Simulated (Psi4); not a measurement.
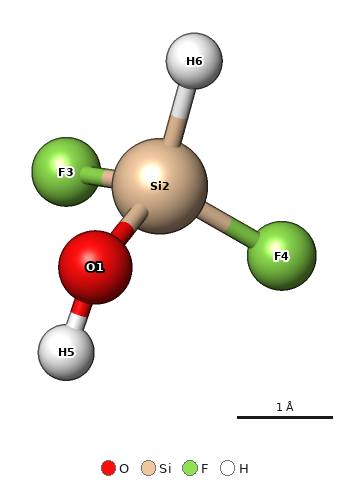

The structure as given in the input (ball-and-stick view, seen at an oblique angle; atoms are numbered from 1 in the order of the input). Bond lengths as drawn: F–Si 1.58 Å, H–O 0.96 Å, H–Si 1.46 Å and O–Si 1.61 Å.

# Run report: SiH$_{2}$OF$_{2}$, single-point calculation

SiH$_{2}$OF$_{2}$, computed with wB97X-D/def2-TZVP, RKS (Psi4 1.11).

The geometry comes from this level: PBE0-D4/def2-TZVP.

## The input (calc.dat)
```
memory 1.6 GB

molecule m {
  0 1
  O      0.027700     1.137900    -0.556400
  Si     0.121400    -0.236200     0.285200
  F      0.731800    -1.405100    -0.592400
  F     -1.315500    -0.739700     0.722100
  H     -0.477400     1.183000    -1.369500
  H      0.954100    -0.003800     1.464900
  symmetry c1
}

set globals {
  basis def2-TZVP
  scf_type df
  basis_guess true
}

result, w = energy("wb97x-d", return_wfn=True)
```

Run on 1 thread of Intel Xeon @ 3.00GHz (Skylake/Cascade Lake), 64 GiB of memory available, shared host.

Command:
```bash
psi4 calc.dat calc.out -n 1
```

## What the program printed
```
Psi4 1.11 release

  //>>>>>>>>>>>>>>>>>>>>>>>>>>>>>>>>>>>//
  //    Guess SCF, def2-sv_p_ Basis    //
  //<<<<<<<<<<<<<<<<<<<<<<<<<<<<<<<<<<<//

   => Loading Basis Set <=

    Name: DEF2-SV_P_
    Role: ORBITAL
    Keyword: BASIS

         ---------------------------------------------------------
                           SCF Castup computation                     => WB97X-D: Empirical Dispersion <=

    Chai and Head-Gordon Dispersion Correction

        s6 =       1.000000

         ---------------------------------------------------------
                                   SCF
                              RKS Reference
                        1 Threads,   1525 MiB Core
         ---------------------------------------------------------

  ==> Geometry <==

    Molecular point group: c1
    Full point group: C1

    Geometry (in Angstrom), charge = 0, multiplicity = 1:

       Center              X                  Y                   Z               Mass
    ------------   -----------------  -----------------  -----------------  -----------------
         O            0.108304111898     1.470901350789    -0.575923749077    15.994914619570
         SI           0.202004111898     0.096801350789     0.265676250923    27.976926534650
         F            0.812404111898    -1.072098649211    -0.611923749077    18.998403162730
         F           -1.234895888102    -0.406698649211     0.702576250923    18.998403162730
         H           -0.396795888102     1.516001350789    -1.389023749077     1.007825032230
         H            1.034704111898     0.329201350789     1.445376250923     1.007825032230

  Running in c1 symmetry.

  Rotational constants: A =      0.23987  B =      0.22862  C =      0.13559 [cm^-1]
  Rotational constants: A =   7191.16528  B =   6853.78269  C =   4064.84234 [MHz]
  Nuclear repulsion =  188.413949648360358

  Charge       = 0
  Multiplicity = 1
  Electrons    = 42
  Nalpha       = 21
  Nbeta        = 21

  ==> Algorithm <==

  SCF Algorithm Type is DF.
  DIIS enabled.
  MOM disabled.
  Fractional occupation disabled.
  Guess Type is SAD.
  Energy threshold   = 1.00e-06
  Density threshold  = 1.00e-06
  Integral threshold = 1.00e-12

  ==> Primary Basis <==

  Basis Set: DEF2-SV_P_
    Blend: DEF2-SV_P_
    Number of shells: 30
    Number of basis functions: 64
    Number of Cartesian functions: 68
    Spherical Harmonics?: true
    Max angular momentum: 2

  ==> DFT Potential <==

   => LibXC <=

    Version 7.1.2

   => Composite Functional: WB97X-D <=

    wB97X-D Hyb-GGA Exchange-Correlation Functional

    Deriv               =              1
    GGA                 =           TRUE
    Meta                =          FALSE

    Exchange Hybrid     =           TRUE
    MP2 Hybrid          =          FALSE

   => Exchange-Correlation Functionals <=

    1.0000   wB97X-D range-separated functional

   => Exact (HF) Exchange <=

    0.7780            HF,LR [omega = 0.2000]
    0.2220               HF

   => LibXC Density Thresholds  <==

    XC_HYB_GGA_XC_WB97X_D:  1.00E-14

   => Molecular Quadrature <=

    Radial Scheme          =       TREUTLER
    Pruning Scheme         =           NONE
    Nuclear Scheme         =       TREUTLER

    Blocking Scheme        =         OCTREE
    BS radius alpha        =              1
    Pruning alpha          =              1
    Radial Points          =             75
    Spherical Points       =            302
    Total Points           =         130518
    Total Blocks           =           1046
    Max Points             =            256
    Max Functions          =             62
    Weights Tolerance      =       1.00E-15

   => Loading Basis Set <=

    Name: (DEF2-SV_P_ AUX)
    Role: JKFIT
    Keyword: DF_BASIS_SCF

  ==> Integral Setup <==

  DFHelper Memory: AOs need 0.038 GiB; user supplied 0.924 GiB.
  SCF_SUBTYPE=INCORE selected. In-core MEM_DF algorithm will be used.
  Using in-core AOs.

  ==> MemDFJK: Density-Fitted J/K Matrices <==

    J tasked:                   Yes
    K tasked:                   Yes
    wK tasked:                  Yes
    Omega:                2.000E-01
    Memory [MiB]:               946
    Algorithm:                 Core
    Schwarz Cutoff:           1E-12
    Mask sparsity (%):       0.3906
    Fitting Condition:        1E-10

   => Auxiliary Basis Set <=

  Basis Set: (DEF2-SV_P_ AUX)
    Blend: DEF2-UNIVERSAL-JKFIT
    Number of shells: 125
    Number of basis functions: 395
    Number of Cartesian functions: 474
    Spherical Harmonics?: true
    Max angular momentum: 4

  Cached 100.0% of DFT collocation blocks in 0.193 [GiB].

  Minimum eigenvalue in the overlap matrix is 2.9527375533E-02.
  Reciprocal condition number of the overlap matrix is 7.4726794903E-03.
    Using symmetric orthogonalization.

  ==> Pre-Iterations <==

  SCF Guess: Superposition of Atomic Densities via on-the-fly atomic UHF (no occupation information).

   -------------------------
    Irrep   Nso     Nmo
   -------------------------
     A         64      64
   -------------------------
    Total      64      64
   -------------------------

  ==> Iterations <==

                           Total Energy        Delta E     RMS |[F,P]|

   @DF-RKS iter SAD:  -564.69522006052762   -5.64695e+02   0.00000e+00
   @DF-RKS iter   1:  -565.19373957649725   -4.98520e-01   1.09833e-02 ADIIS/DIIS
   @DF-RKS iter   2:  -565.17604718866392    1.76924e-02   1.18400e-02 ADIIS/DIIS
   @DF-RKS iter   3:  -565.36813578591762   -1.92089e-01   3.72067e-04 ADIIS/DIIS
   @DF-RKS iter   4:  -565.36831730047436   -1.81515e-04   2.42981e-04 ADIIS/DIIS
   @DF-RKS iter   5:  -565.36839471003782   -7.74096e-05   6.75767e-05 DIIS
   @DF-RKS iter   6:  -565.36840162979217   -6.91975e-06   7.79906e-06 DIIS
   @DF-RKS iter   7:  -565.36840176946816   -1.39676e-07   1.12905e-06 DIIS
   @DF-RKS iter   8:  -565.36840177587192   -6.40375e-09   2.66907e-07 DIIS
  Energy and wave function converged.

  ==> Post-Iterations <==

   Electrons on quadrature grid:
      Ntotal   =   41.9999033967 ; deviation = -9.660e-05

    Orbital Energies [Eh]
    ---------------------

    Doubly Occupied:

       1A    -66.360543     2A    -24.813455     3A    -24.813363
       4A    -19.280780     5A     -5.484451     6A     -3.834366
       7A     -3.833728     8A     -3.830540     9A     -1.292842
      10A     -1.270538    11A     -1.123755    12A     -0.694913
      13A     -0.625117    14A     -0.588945    15A     -0.572477
      16A     -0.549214    17A     -0.527389    18A     -0.511730
      19A     -0.472787    20A     -0.464613    21A     -0.446096

    Virtual:

      22A      0.114124    23A      0.159965    24A      0.160319
      25A      0.208943    26A      0.221089    27A      0.299080
      28A      0.478349    29A      0.500941    30A      0.505909
      31A      0.544921    32A      0.588548    33A      0.596708
      34A      0.780279    35A      0.910531    36A      0.914356
      37A      0.950089    38A      1.061858    39A      1.114757
      40A      1.237503    41A      1.284571    42A      1.287692
      43A      1.298061    44A      1.335169    45A      1.401096
      46A      1.431374    47A      1.484442    48A      1.678438
      49A      1.876601    50A      2.641981    51A      2.708271
      52A      2.756659    53A      3.045347    54A      3.108944
      55A      3.122928    56A      3.134968    57A      3.146260
      58A      3.151221    59A      3.209632    60A      3.257805
      61A      3.287901    62A      3.372423    63A      3.600014
      64A      3.685913

    Final Occupation by Irrep:
              A
    DOCC [    21 ]
    NA   [    21 ]
    NB   [    21 ]

  @DF-RKS Final Energy:  -565.36840177587192

   => Energetics <=

    Nuclear Repulsion Energy =            188.4139496483603580
    One-Electron Energy =               -1159.6622597775626673
    Two-Electron Energy =                 442.5581766655360525
    DFT Exchange-Correlation Energy =     -36.6770385133859662
    Empirical Dispersion Energy =          -0.0012297988197333
    VV10 Nonlocal Energy =                  0.0000000000000000
    Total Energy =                       -565.3684017758719165

Computation Completed

  //>>>>>>>>>>>>>>>>>>>>>>>>>>>>>>>>>>>//
  //              WB97X-D              //
  //<<<<<<<<<<<<<<<<<<<<<<<<<<<<<<<<<<<//

   => Loading Basis Set <=

    Name: DEF2-TZVP
    Role: ORBITAL
    Keyword: BASIS

   => WB97X-D: Empirical Dispersion <=

    Chai and Head-Gordon Dispersion Correction

        s6 =       1.000000

         ---------------------------------------------------------
                                   SCF
                              RKS Reference
                        1 Threads,   1525 MiB Core
         ---------------------------------------------------------

  ==> Geometry <==

    Molecular point group: c1
    Full point group: C1

    Geometry (in Angstrom), charge = 0, multiplicity = 1:

       Center              X                  Y                   Z               Mass
    ------------   -----------------  -----------------  -----------------  -----------------
         O            0.108304111898     1.470901350789    -0.575923749077    15.994914619570
         SI           0.202004111898     0.096801350789     0.265676250923    27.976926534650
         F            0.812404111898    -1.072098649211    -0.611923749077    18.998403162730
         F           -1.234895888102    -0.406698649211     0.702576250923    18.998403162730
         H           -0.396795888102     1.516001350789    -1.389023749077     1.007825032230
         H            1.034704111898     0.329201350789     1.445376250923     1.007825032230

  Running in c1 symmetry.

  Rotational constants: A =      0.23987  B =      0.22862  C =      0.13559 [cm^-1]
  Rotational constants: A =   7191.16528  B =   6853.78269  C =   4064.84234 [MHz]
  Nuclear repulsion =  188.413949648360358

  Charge       = 0
  Multiplicity = 1
  Electrons    = 42
  Nalpha       = 21
  Nbeta        = 21

  ==> Algorithm <==

  SCF Algorithm Type is DF.
  DIIS enabled.
  MOM disabled.
  Fractional occupation disabled.
  Guess Type is SAD.
  Energy threshold   = 1.00e-06
  Density threshold  = 1.00e-06
  Integral threshold = 1.00e-12

  ==> Primary Basis <==

  Basis Set: DEF2-TZVP
    Blend: DEF2-TZVP
    Number of shells: 54
    Number of basis functions: 142
    Number of Cartesian functions: 162
    Spherical Harmonics?: true
    Max angular momentum: 3

  ==> DFT Potential <==

   => LibXC <=

    Version 7.1.2

   => Composite Functional: WB97X-D <=

    wB97X-D Hyb-GGA Exchange-Correlation Functional

    Deriv               =              1
    GGA                 =           TRUE
    Meta                =          FALSE

    Exchange Hybrid     =           TRUE
    MP2 Hybrid          =          FALSE

   => Exchange-Correlation Functionals <=

    1.0000   wB97X-D range-separated functional

   => Exact (HF) Exchange <=

    0.7780            HF,LR [omega = 0.2000]
    0.2220               HF

   => LibXC Density Thresholds  <==

    XC_HYB_GGA_XC_WB97X_D:  1.00E-14

   => Molecular Quadrature <=

    Radial Scheme          =       TREUTLER
    Pruning Scheme         =           NONE
    Nuclear Scheme         =       TREUTLER

    Blocking Scheme        =         OCTREE
    BS radius alpha        =              1
    Pruning alpha          =              1
    Radial Points          =             75
    Spherical Points       =            302
    Total Points           =         130868
    Total Blocks           =           1051
    Max Points             =            256
    Max Functions          =            138
    Weights Tolerance      =       1.00E-15

   => Loading Basis Set <=

    Name: (DEF2-TZVP AUX)
    Role: JKFIT
    Keyword: DF_BASIS_SCF

  Computing basis projection from DEF2-SV_P_ to DEF2-TZVP

  ==> Integral Setup <==

  DFHelper Memory: AOs need 0.179 GiB; user supplied 0.734 GiB.
  SCF_SUBTYPE=INCORE selected. In-core MEM_DF algorithm will be used.
  Using in-core AOs.

  ==> MemDFJK: Density-Fitted J/K Matrices <==

    J tasked:                   Yes
    K tasked:                   Yes
    wK tasked:                  Yes
    Omega:                2.000E-01
    Memory [MiB]:               751
    Algorithm:                 Core
    Schwarz Cutoff:           1E-12
    Mask sparsity (%):       2.4499
    Fitting Condition:        1E-10

   => Auxiliary Basis Set <=

  Basis Set: (DEF2-TZVP AUX)
    Blend: DEF2-UNIVERSAL-JKFIT
    Number of shells: 125
    Number of basis functions: 395
    Number of Cartesian functions: 474
    Spherical Harmonics?: true
    Max angular momentum: 4

  Cached 100.0% of DFT collocation blocks in 0.383 [GiB].

  Minimum eigenvalue in the overlap matrix is 3.0038900630E-03.
  Reciprocal condition number of the overlap matrix is 5.5372823907E-04.
    Using symmetric orthogonalization.

  ==> Pre-Iterations <==

  SCF Guess: Orbitals guess was supplied from a previous computation.

   -------------------------
    Irrep   Nso     Nmo
   -------------------------
     A        142     142
   -------------------------
    Total     142     142
   -------------------------

  ==> Iterations <==

                           Total Energy        Delta E     RMS |[F,P]|

   @DF-RKS iter   0:  -565.66002411155330   -5.65660e+02   1.82273e-02
   @DF-RKS iter   1:  -565.84848631989109   -1.88462e-01   4.43320e-04 ADIIS/DIIS
   @DF-RKS iter   2:  -565.84990627303193   -1.41995e-03   1.76052e-04 ADIIS/DIIS
   @DF-RKS iter   3:  -565.85004161413133   -1.35341e-04   4.85927e-05 DIIS
   @DF-RKS iter   4:  -565.85005365115785   -1.20370e-05   2.88443e-05 DIIS
   @DF-RKS iter   5:  -565.85005804173568   -4.39058e-06   2.39855e-06 DIIS
   @DF-RKS iter   6:  -565.85005810962195   -6.78863e-08   9.83931e-07 DIIS
  Energy and wave function converged.

  ==> Post-Iterations <==

   Electrons on quadrature grid:
      Ntotal   =   41.9999867113 ; deviation = -1.329e-05

    Orbital Energies [Eh]
    ---------------------

    Doubly Occupied:

       1A    -66.342126     2A    -24.812389     3A    -24.812361
       4A    -19.280736     5A     -5.459836     6A     -3.805789
       7A     -3.805099     8A     -3.802639     9A     -1.316704
      10A     -1.296562    11A     -1.138363    12A     -0.696407
      13A     -0.629501    14A     -0.596348    15A     -0.575742
      16A     -0.557260    17A     -0.535979    18A     -0.519988
      19A     -0.481673    20A     -0.469311    21A     -0.452777

    Virtual:

      22A      0.092038    23A      0.122531    24A      0.126248
      25A      0.180583    26A      0.200274    27A      0.230293
      28A      0.284540    29A      0.286706    30A      0.320182
      31A      0.399083    32A      0.410439    33A      0.429361
      34A      0.476019    35A      0.476511    36A      0.531467
      37A      0.569424    38A      0.569524    39A      0.602682
      40A      0.666765    41A      0.701973    42A      0.715856
      43A      0.717261    44A      0.787210    45A      0.797893
      46A      0.807176    47A      0.819569    48A      0.998267
      49A      1.011581    50A      1.019254    51A      1.028712
      52A      1.071007    53A      1.085765    54A      1.100553
      55A      1.142911    56A      1.174288    57A      1.198638
      58A      1.268934    59A      1.322191    60A      1.327352
      61A      1.426300    62A      1.471034    63A      1.488339
      64A      1.658190    65A      1.668305    66A      1.718353
      67A      1.813843    68A      1.894570    69A      1.903069
      70A      1.956818    71A      2.087633    72A      2.157746
      73A      2.159703    74A      2.218627    75A      2.245833
      76A      2.273211    77A      2.306428    78A      2.358319
      79A      2.508499    80A      2.569275    81A      2.603120
      82A      2.626562    83A      2.637707    84A      2.692511
      85A      2.715858    86A      2.802956    87A      2.823705
      88A      2.844829    89A      2.976144    90A      3.375154
      91A      3.401811    92A      3.403736    93A      3.412153
      94A      3.482518    95A      3.757650    96A      3.822697
      97A      3.900390    98A      4.127340    99A      4.156473
     100A      5.206117   101A      5.209644   102A      5.264200
     103A      5.301480   104A      5.485587   105A      5.522571
     106A      6.232478   107A      6.298172   108A      6.351422
     109A      6.454870   110A      6.540720   111A      6.570148
     112A      6.642630   113A      6.869856   114A      6.925993
     115A      6.935413   116A      6.944312   117A      6.944796
     118A      6.947715   119A      6.962113   120A      6.962888
     121A      6.981392   122A      6.985671   123A      7.007197
     124A      7.018362   125A      7.043493   126A      7.119973
     127A      7.287498   128A      7.318876   129A      8.364837
     130A      8.389553   131A      8.399807   132A      8.460497
     133A      8.657995   134A      8.673533   135A      8.695049
     136A      8.758677   137A      8.803253   138A      8.938284
     139A     11.666204   140A     43.540835   141A     56.971689
     142A     57.015337

    Final Occupation by Irrep:
              A
    DOCC [    21 ]
    NA   [    21 ]
    NB   [    21 ]

  @DF-RKS Final Energy:  -565.85005810962195

   => Energetics <=

    Nuclear Repulsion Energy =            188.4139496483603580
    One-Electron Energy =               -1160.6013451609892400
    Two-Electron Energy =                 443.0522304812471930
    DFT Exchange-Correlation Energy =     -36.7136632794206221
    Empirical Dispersion Energy =          -0.0012297988197333
    VV10 Nonlocal Energy =                  0.0000000000000000
    Total Energy =                       -565.8500581096220685

Computation Completed

Properties will be evaluated at   0.000000,   0.000000,   0.000000 [a0]

Properties computed using the SCF density matrix

 Multipole Moments:

 ------------------------------------------------------------------------------------
     Multipole            Electronic (a.u.)      Nuclear  (a.u.)        Total (a.u.)
 ------------------------------------------------------------------------------------

 L = 1.  Multiply by 2.5417464519 to convert [e a0] to [Debye]
 Dipole X            :         -1.0725517            1.0015033           -0.0710484
 Dipole Y            :         -2.7717273            3.1340290            0.3623017
 Dipole Z            :         -0.2669268           -0.0296639           -0.2965907
 Magnitude           :                                                    0.4735783

 ------------------------------------------------------------------------------------

	total time  =          8 seconds =       0.13 minutes

    Psi4 run time: 0:00:08.83
```

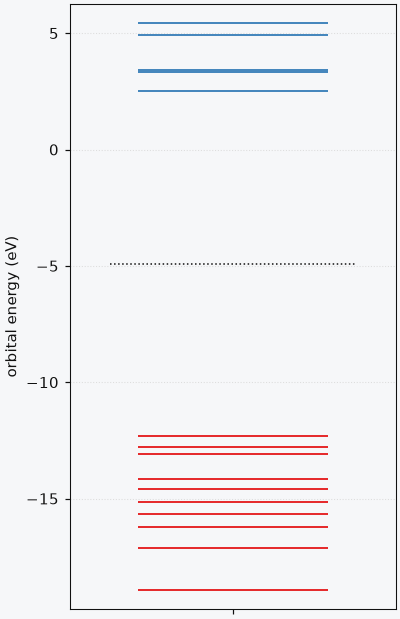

Orbital energies near the frontier; the dotted line parts filled from empty levels, and levels within 0.02 eV of each other stand side by side. Highest filled −12.32 eV, lowest empty 2.50 eV, 14.82 eV apart.

## Summary

```tsv
quantity	value
outcome	converged
total energy	−565.850058 hartree
dispersion energy	−0.001230 hartree
basis functions	142
HOMO	−12.32 eV
LUMO	2.50 eV
dipole moment	1.20 D
wall time	10 s
peak memory	0.8 GiB
```
